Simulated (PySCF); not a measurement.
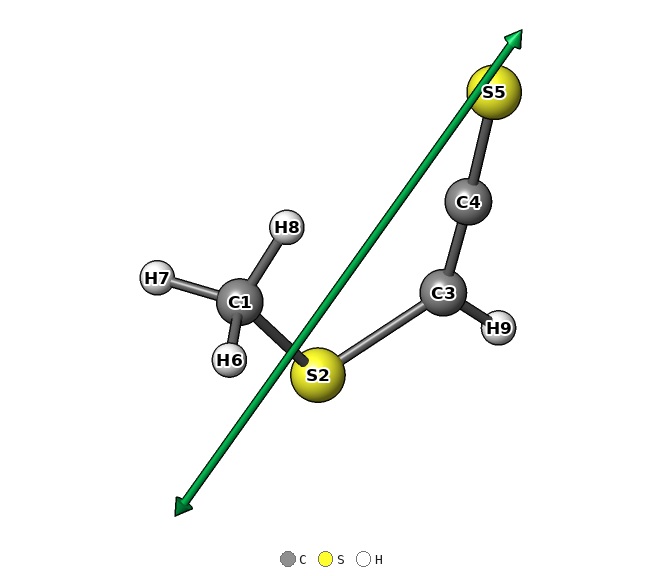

The double arrow shows the direction of the transition dipole to excited singlet state 4 (its length means nothing). The computed structure is the end point of a GFN2-xTB optimisation. No frequency run is at hand to confirm it as a minimum. Method: TDDFT PBE0/def2-SVPD, vertical, gas phase, core orbitals frozen in the response (PySCF 2.14.0).

> How is the transition polarised?

Close to the long direction S2···S5.

> Give its energy, strength and character.

5.12 eV (242 nm), oscillator strength 0.048, mainly HOMO → LUMO+1 (weight 0.66); transition dipole 1.58 D.

Timing: the TDDFT PBE0/def2-SVPD run behind this (9 atoms in its input) took 11 s of wall time on one thread (processor not recorded).
